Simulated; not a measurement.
# As monolayer: modes against biaxial strain in the plane of the sheet, part 2 of 2

Aim: how do the optical modes of As monolayer shift and split under this strain?

DFT PBE, scalar-relativistic, plane waves, PAW; PAW set soft_1.

So far. Step 3 (Tight relaxation): The largest force component left is 0.048 meV/Å, within the tolerances set.

**4. Modes at rest**

The force constants come from the linear response of the density to a displacement.

The modes at rest are the reference of the series.

Input file input.yaml:

```yaml
crystal:
  lattice:
    - [3.60623874, 0.0, 0.0]
    - [-1.80311937, 3.1230943609, 0.0]
    - [0.0, 0.0, 26.58]
  atoms:
    - { symbol: As, position: [0.3333333333, 0.6666666667, 0.402383496] }
    - { symbol: As, position: [0.6666666667, 0.3333333333, 0.3500619517] }
  periodic: [true, true, false]
kpoints:
  mp_grid: { grid: [9, 9, 1] }
hamiltonian:
  xc: pbe
  pseudopotentials: { kind: paw, paw: { folder: soft_1 } }
scf:
  occupations: { method: fixed }
output:
  eigenvalues: true
phonons:
  method: dfpt
```

Launch:

```sh
$ dft run input.yaml --threads 4 --pin off --max-ram 16384MiB --backend cpu --events-out ev --progress --plain --runs-dir out
```

Numbers of over 12 decimals in the logs are rounded to 6 here.

The program printed:

```text
Warning: crystal.symmetry: narrowed to the stabiliser of the run's FFT grids — unitary ops 12 → 6. A phonons.method: dfpt run fills in the rows of the dynamical matrix that it does not solve by its symmetry operations, which is exact only for operations that map its FFT grids onto themselves: filled in by any other, the frequencies could depend on the order in which like atoms are typed, or, by more than the grids' own error, on where the crystal sits among the grids' points. Excluded: 6 operations. The run can therefore solve more perturbations, solve them on more k-points, or both, and cost more. [rest of the remark cut]
[...]
Crystal: 2 atoms, lattice volume = 299.361 Å³
Basis set: ecut = 420 eV, 5801 PW (Γ), exchange–correlation on 50×50×360 points (8 copies of the dense FFT grid, shifted against one another)
Bands: 19, of which v1, the nominal top of the filled ones, is band 15 counted from 1 (14 counted from 0)
Symmetry: 12 space group operations
k-points: 25 of 81 (irreducible under 2 space group operations, time reversal used)
[...]
SCF iter   8: F=-9712.279878 eV  HF=-9712.279878 eV  |F-HF|=9.09e-11  |Δ(HF+E_count)|=  2.93e-10  Δρ=1.82e-7  dr2=7.41e-11  ethr=1.00e-12  ⟨swp⟩=17.1  Hψ=5105  notcnv=0
SCF 1 converged in 8 iterations: F = -9712.279878 eV  dr2 = 7.41e-11
[...]
DFPT response loops at Γ: preconditioner auto → none (the input reference at scf.mixing.eps_inf says where Resta's filter doesn't serve); β = 0.50; Broyden in place of MSR1
SCF converged after 8 iterations
Free energy (F): -9712.279878 eV
[...]
Internal energy: -9712.279878 eV  (E = F + TS)
E sigma→0 (E₀):  -9712.279878 eV
Fermi energy:    -5.368401 eV
[...]
--- Band table (eV; the first three rows and the last of 25) ---
  k-point 0: bands = [... 11 lower, -12.5337, -5.9029, -5.3684, -5.3684, -3.4132, -1.8660, -1.8660, -0.5145]
  k-point 1: bands = [... 11 lower, -12.5179, -6.7002, -5.8293, -5.7107, -2.7664, -1.8207, -1.5226, -0.2850]
  k-point 2: bands = [... 11 lower, -12.6286, -8.2849, -6.3569, -5.7479, -3.4834, -1.0187 (-1.0187°), -1.0175, 0.1683]
  k-point 24: bands = [... 11 lower, -13.6200, -8.6469, -8.5173, -6.1330, -2.3657, -2.1921, -0.5353, 1.6126]
  ° read free of the cell's end (the report's vacuum.weakly_bound_levels)
--- Phonons (Γ-DFPT): 4 representative perturbations + reference, on 25 of 81 k-points (Σ response iterations 18) ---
  ASR residual: 8.556e-5 → 0.000e0 eV/Å²; symmetrization residual: 1.113e-5 eV/Å²
  The last average, over the group as it would stand without the narrowing to the FFT grids, took up to 5.329e-15 eV/Å² of the zone centre's force constants
  ASR residual per site (eV/Å²): 8.28e-5 8.56e-5
  Γ frequencies (cm⁻¹): 0.00 0.00 0.00 235.66 235.66 302.68
  non-analytic LO–TO correction: not included (Born effective charges unavailable; polar crystals: no LO–TO splitting at Γ)
```

It took 15 s on 4 threads of Intel Xeon Platinum 8488C (Sapphire Rapids), shared host; peak memory 0.99 GiB.

Reading the cycles: dr2 is the Hartree energy of the density residual (eV), the measure of convergence; HF is the Harris–Foulkes estimate of the energy, which meets the free energy F at convergence.

Numbers from this step:

| Item | Value |
| --- | --- |
| sum-rule residual before enforcement | 8.56e-5 eV/Å² |
| point group | -3m |
| highest optical mode at the zone centre (no LO-TO term) | 302.7 cm⁻¹ |
| lowest optical zone-centre mode | 235.7 cm⁻¹ |

Patterns of degenerate modes are one choice out of their space. Modes at Γ:

```csv
mode,frequency (cm⁻¹),symmetry
1,0.0,acoustic
2,0.0,acoustic
3,0.0,acoustic
4,235.7,Eg
5,235.7,Eg
6,302.7,A1g
```

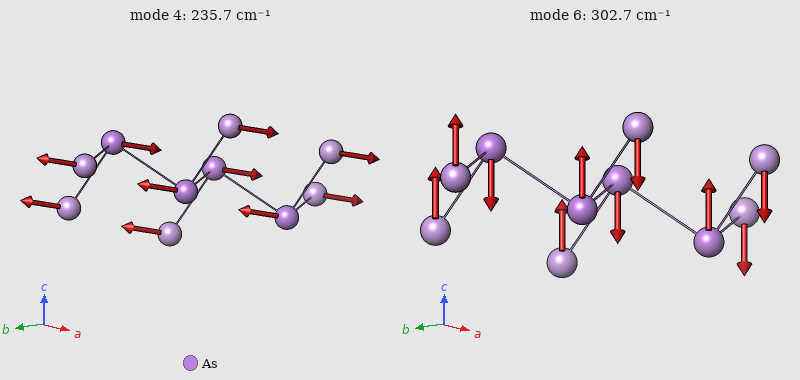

Displacement patterns of modes 4 and 6 at Γ; arrows are exaggerated. 2×1×1 cells are drawn. Some periodic images of atoms are drawn too.

Before it was imposed, the acoustic sum rule was missed by 8.6e-5 eV/Å². Small misses are needed for a sound result but don't prove that mesh and cutoff are converged. The lowest optical mode is real, 236 cm⁻¹.

**5. Relaxation of a member: biaxial strain of +5 % in the plane of the sheet**

The cell takes a biaxial strain of +5 % in the plane of the sheet. The cell is held, and the atoms relax in it.

input.yaml, the sections that differ from step 4:

```yaml
crystal:
  lattice:
    - [3.7865506769, 0.0, 0.0]
    - [-1.8932753385, 3.279249079, 0.0]
    - [0.0, 0.0, 26.58]
  atoms:
    - { symbol: As, position: [0.3333333333, 0.6666666667, 0.4016891463] }
    - { symbol: As, position: [0.6666666667, 0.3333333333, 0.3507563014] }
  periodic: [true, true, false]
output:
  forces: true
  stress: true
  eigenvalues: true
relax:
  adjacent_minimum: "off"
  f_tol: 0.001
  max_steps: 60
# kpoints, hamiltonian, scf: as in step 4
# phonons: removed
```

The program printed:

```text
[...]
--- Relaxed structure (6 steps of the walk, 4 accepted, 0 SCFs on fresh bases) ---
  F+E_penalty+E_count = -9712.18336279 eV   max|allowed force component| = 9.429e-6 eV/Å
  cell:  # Å, volume = 330.0450 Å³
    - [3.786551, 2.886753340489477e-11, 0.0]
    - [-1.893275, 3.279249, 0.0]
    - [0.0, 0.0, 26.58]
  atoms:
    - { symbol: As, position: [0.333333, 0.666667, 0.401523] }
    - { symbol: As, position: [0.666667, 0.333333, 0.350922] }
[key lines of the parts left out:]
SCF converged after 2 iterations
Free energy (F): -9712.183363 eV
Fermi energy:    -5.507932 eV
P = ½ c Tr σ = -2.4701 N/m
```

Run time: 4.8 s. Hardware: 4 threads; peak memory 0.63 GiB; 17 s of CPU time.

Step by step:

| step | energy less that of the first step (eV) | largest force component (eV/Å) |
| --- | --- | --- |
| 1 | 0.0000 | 0.0978 |
| 2 | 0.0005 | 0.1481 |
| 3 | -0.0004 | 0.0010 |
| 4 | -0.0004 | 0.0011 |
| 5 | -0.0004 | 0.0012 |
| 6 | -0.0004 | 0.0000 |

Relaxation steps 2, 5 were tried and not accepted.

The run keeps the 12 symmetry operations that it works with, so distortions that break them were not tested.

Numbers from this step:

```yaml
gap_on_the_k_mesh: 1.185 eV
area_per_atom: 6.209 Å²
```

The largest force component left is 0.0094 meV/Å.

**6. Zone-centre modes of the member: biaxial strain of +5 % in the plane of the sheet**

The zone-centre modes follow for biaxial strain of +5 % in the plane of the sheet.

input.yaml, the sections that differ from step 5:

```yaml
crystal:
  lattice:
    - [3.786550677, 0.0, 0.0]
    - [-1.8932753385, 3.2792490789, 0.0]
    - [0.0, 0.0, 26.58]
  atoms:
    - { symbol: As, position: [0.3333333333, 0.6666666667, 0.4015231746] }
    - { symbol: As, position: [0.6666666667, 0.3333333333, 0.3509222731] }
  periodic: [true, true, false]
output:
  eigenvalues: true
phonons:
  method: dfpt
# kpoints, hamiltonian, scf: as in step 5
# relax: removed
```

The program printed:

```text
[...]
Crystal: 2 atoms, lattice volume = 330.045 Å³
Basis set: ecut = 420 eV, 6473 PW (Γ), exchange–correlation on 54×54×360 points (8 copies of the dense FFT grid, shifted against one another)
Bands: 19, of which v1, the nominal top of the filled ones, is band 15 counted from 1 (14 counted from 0)
Symmetry: 12 space group operations
k-points: 25 of 81 (irreducible under 2 space group operations, time reversal used)
[...]
SCF iter   9: F=-9712.183363 eV  HF=-9712.183363 eV  |F-HF|=0.00e0  |Δ(HF+E_count)|=  2.35e-10  Δρ=5.04e-8  dr2=2.19e-11  ethr=1.00e-12  ⟨swp⟩=18.6  Hψ=4096  notcnv=0
SCF 1 converged in 9 iterations: F = -9712.183363 eV  dr2 = 2.19e-11
[...]
SCF converged after 9 iterations
Free energy (F): -9712.183363 eV
[...]
Internal energy: -9712.183363 eV  (E = F + TS)
E sigma→0 (E₀):  -9712.183363 eV
Fermi energy:    -5.507928 eV
[...]
--- Band table (eV; the first three rows and the last of 25) ---
  k-point 0: bands = [... 11 lower, -12.3809, -5.8588, -5.8588, -5.5460, -4.3229, -2.3727, -2.3727, -0.4737]
  k-point 1: bands = [... 11 lower, -12.4306, -6.9737, -6.1363, -5.5162, -3.4836, -2.4622, -2.0623, -0.2967]
  k-point 2: bands = [... 11 lower, -12.7093, -8.1731, -6.6769, -5.5797, -3.7533, -1.6404, -1.5356, 0.1450]
  k-point 24: bands = [... 11 lower, -13.7824, -8.5451, -8.2159, -6.0943, -2.4004, -2.2548, -1.2457, 1.2571]
[...]
ASR residual: 1.830e-5 → 0.000e0 eV/Å²; symmetrization residual: 2.568e-5 eV/Å²
[...]
ASR residual per site (eV/Å²): 1.61e-5 1.83e-5
  Γ frequencies (cm⁻¹): 0.00 0.00 0.00 216.48 216.48 284.19
[...]
```

Elapsed: 16 s, on 4 threads; peak memory 1 GiB; 57 s of CPU time.

Numbers from this step:

| Item | Value |
| --- | --- |
| sum-rule residual before enforcement | 1.83e-5 eV/Å² |
| highest optical mode at the zone centre (no LO-TO term) | 284.2 cm⁻¹ |
| lowest optical zone-centre mode | 216.5 cm⁻¹ |

Patterns of degenerate modes are one choice out of their space. Modes at Γ:

```
mode  frequency (cm⁻¹)  symmetry
   1               0.0  acoustic
   2               0.0  acoustic
   3               0.0  acoustic
   4             216.5        Eg
   5             216.5        Eg
   6             284.2       A1g
```

The lowest optical mode is real, 216 cm⁻¹, and the highest lies at 284.2 cm⁻¹.

For the highest optical mode at the zone centre (no LO-TO term), step 4 gave 303 cm⁻¹; this run, with strain 5 %, gives 284 cm⁻¹ (-6 %).

**7. A member of the series: biaxial strain of -3 % in the plane of the sheet**

The cell takes a biaxial strain of -3 % in the plane of the sheet. The cell is held, and the atoms relax in it.

input.yaml, the sections that differ from step 6:

```yaml
crystal:
  lattice:
    - [3.4980515778, 0.0, 0.0]
    - [-1.7490257889, 3.0294015301, 0.0]
    - [0.0, 0.0, 26.58]
  atoms:
    - { symbol: As, position: [0.3333333333, 0.6666666667, 0.4027534316] }
    - { symbol: As, position: [0.6666666667, 0.3333333333, 0.3496920161] }
  periodic: [true, true, false]
output:
  forces: true
  stress: true
  eigenvalues: true
relax:
  adjacent_minimum: "off"
  f_tol: 0.001
  max_steps: 60
# kpoints, hamiltonian, scf: as in step 6
# phonons: removed
```

The program printed:

```text
[...]
Crystal: 2 atoms, lattice volume = 281.668 Å³
Basis set: ecut = 420 eV, 5459 PW (Γ), exchange–correlation on 48×48×360 points (8 copies of the dense FFT grid, shifted against one another)
Bands: 19, of which v1, the nominal top of the filled ones, is band 15 counted from 1 (14 counted from 0)
Symmetry: 12 space group operations
[...]
° read free of the cell's end (the report's vacuum.weakly_bound_levels)
--- Relaxed structure (4 steps of the walk, 4 accepted, 0 SCFs on fresh bases) ---
  F+E_penalty+E_count = -9712.23808207 eV   max|allowed force component| = 9.723e-4 eV/Å
  cell:  # Å, volume = 281.6683 Å³
    - [3.498052, 0.0, 0.0]
    - [-1.749026, 3.029402, 0.0]
    - [0.0, 0.0, 26.58]
  atoms:
    - { symbol: As, position: [0.333333, 0.666667, 0.402942] }
    - { symbol: As, position: [0.666667, 0.333333, 0.349503] }
[key lines of the parts left out:]
SCF converged after 3 iterations
Free energy (F): -9712.238082 eV
Fermi energy:    -4.960288 eV
P = ½ c Tr σ = 2.1190 N/m
```

Wall time 3 s (4 threads); peak memory 0.56 GiB; 11 s of CPU time.

Relaxation path:

```
step  energy less that of the first step (eV)  largest force component (eV/Å)
   1                                   0.0000                          0.1385
   2                                  -0.0004                          0.0915
   3                                  -0.0007                          0.0011
   4                                  -0.0007                          0.0010
```

The run keeps the 12 symmetry operations that it works with, so distortions that break them were not tested.

Final coordinates:

```
As
1.0
     3.49805    0.00000    0.00000
    -1.74903    3.02940    0.00000
     0.00000    0.00000   26.58000
As
2
Direct
  0.33333 0.66667 0.40294
  0.66667 0.33333 0.34950
```

This step gave:

| Quantity | Value |
| --- | --- |
| gap on the k-mesh | 1.296 eV |
| area per atom | 5.299 Å² |

The largest force component left is 0.97 meV/Å.

**8. Zone-centre modes of the member: biaxial strain of -3 % in the plane of the sheet**

The zone-centre modes follow for biaxial strain of -3 % in the plane of the sheet.

input.yaml, the sections that differ from step 7:

```yaml
crystal:
  lattice:
    - [3.4980515778, 0.0, 0.0]
    - [-1.7490257889, 3.0294015301, 0.0]
    - [0.0, 0.0, 26.58]
  atoms:
    - { symbol: As, position: [0.3333333333, 0.6666666667, 0.4029423737] }
    - { symbol: As, position: [0.6666666667, 0.3333333333, 0.349503074] }
  periodic: [true, true, false]
output:
  eigenvalues: true
phonons:
  method: dfpt
# kpoints, hamiltonian, scf: as in step 7
# relax: removed
```

The program printed:

```text
[...]
Crystal: 2 atoms, lattice volume = 281.668 Å³
Basis set: ecut = 420 eV, 5459 PW (Γ), exchange–correlation on 48×48×360 points (8 copies of the dense FFT grid, shifted against one another)
Bands: 19, of which v1, the nominal top of the filled ones, is band 15 counted from 1 (14 counted from 0)
Symmetry: 12 space group operations
[...]
k-point 24: bands = [... 11 lower, -13.4786, -8.6974, -8.6671, -6.1362, -2.3559, -2.1751, -0.0782, 1.7179]
  ° read free of the cell's end (the report's vacuum.weakly_bound_levels)
[...]
ASR residual: 2.774e-4 → 0.000e0 eV/Å²; symmetrization residual: 1.063e-5 eV/Å²
[...]
ASR residual per site (eV/Å²): 2.74e-4 2.77e-4
  Γ frequencies (cm⁻¹): 0.00 0.00 0.00 245.20 245.20 314.38
[...]
[key lines of the parts left out:]
SCF converged after 8 iterations
Free energy (F): -9712.238082 eV
Fermi energy:    -4.960291 eV
```

Wall time 11 s (4 threads); peak memory 0.93 GiB.

This step gave:

| Property | Result |
| --- | --- |
| sum-rule residual before enforcement | 2.77e-4 eV/Å² |
| highest optical mode at the zone centre (no LO-TO term) | 314.4 cm⁻¹ |
| lowest optical zone-centre mode | 245.2 cm⁻¹ |

Patterns of degenerate modes are one choice out of their space. Modes at Γ:

```csv
mode,frequency (cm⁻¹),symmetry
1,0.0,acoustic
2,0.0,acoustic
3,0.0,acoustic
4,245.2,Eg
5,245.2,Eg
6,314.4,A1g
```

The lowest optical mode is real, 245 cm⁻¹, and the highest lies at 314.4 cm⁻¹.

Between step 4 and this run (strain -3 %) the value for the highest optical mode at the zone centre (no LO-TO term) moves from 303 cm⁻¹ to 314 cm⁻¹ (+4 %).

**9. All members side by side**

The members are set side by side, also those not shown above.

Energies are extrapolated to zero smearing, and E0 is that at rest; the cell is clamped and the atoms are relaxed. State of the crystal along the series:

| strain (%) | E - E0 (meV/atom) | gap on mesh (eV) |
| --- | --- | --- |
| -3 | 20.9 | 1.296 |
| -2 | 9.062 | 1.42 |
| -1 | 2.209 | 1.533 |
| 0 | 0 | 1.635 |
| 1 | 2.114 | 1.727 |
| 2 | 8.261 | 1.779 |
| 3 | 18.17 | 1.597 |
| 4 | 31.58 | 1.384 |
| 5 | 48.26 | 1.185 |

Optical modes are counted from below at rest and tracked from member to member by their patterns, and modes that stay within 0.3 cm⁻¹ of each other stand once; labels, where given, are those at rest; the cell is clamped and the atoms are relaxed. Optical modes along the series:

```
strain (%)  optical mode 1 Eg (cm⁻¹)  optical mode 2 A1g (cm⁻¹)
        -3                     245.2                      314.4
        -2                     242.2                      310.4
        -1                       239                      306.5
         0                     235.7                      302.7
         1                     232.1                      298.9
         2                     228.5                      295.1
         3                     224.6                      291.4
         4                     220.6                      287.8
         5                     216.5                      284.2
```

Value and slope at zero strain of a cubic (a lower polynomial where under five rows exist) through the rows within 2 % of rest. Slopes at rest:

```
              mode  frequency (cm⁻¹)  shift per percent of strain (cm⁻¹)
 optical mode 1 Eg             235.7                               -3.44
optical mode 2 A1g             302.7                               -3.82
```

**10. Results**

```yaml
members: 9
highest_optical_mode_at_the_zone_centre_no_lo_to_term_at_rest: 302.7 cm⁻¹
optical_mode_1_eg_shift_per_percent: -3.44 cm⁻¹
optical_mode_2_a1g_shift_per_percent: -3.82 cm⁻¹
```

What this shows: The fastest shift in the table of slopes is -3.8 cm⁻¹ for each percent (optical mode 2 A1g). These are harmonic frequencies at zero temperature: anharmonic shifts, linewidths and thermal expansion are left out. The starting cell was built on a prototype and not taken from a measurement. Only the zone centre was solved, so an instability at another wavevector cannot show here. In a sheet the LO-TO splitting vanishes at the zone centre, so no such term is missing here.

[Logs are printed without paths, hosts, clocks, repeated set-up lines and the standing remarks that a program may print on its own settings, such as how far it seeks lower states.]

[Hosts, paths, dates, database ids (printed as entryN), source tags and the programs' standing remarks are cut or masked in the printed files.]
